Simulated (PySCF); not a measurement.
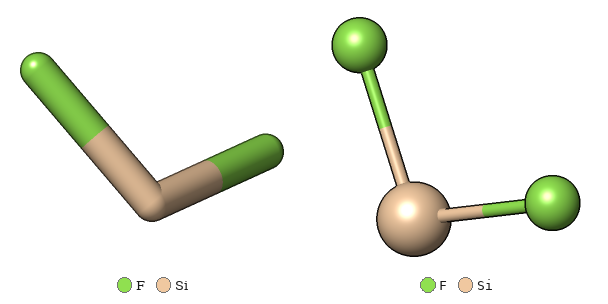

Two views of one molecule.

The geometry was computed by an optimisation with PBE0-D3(BJ)/def2-SVP. No frequency run is at hand to confirm it as a minimum.

Question: Count the atoms of each element.

Answer: SiF2, 3 atoms: 1 silicon and 2 fluorine.

Question: Which point group does it belong to?

Answer: C2v.

Run time: the PBE0-D3(BJ)/def2-SVP geometry optimisation behind this (3 atoms in its input) took 2.2 s on one thread (processor not recorded).
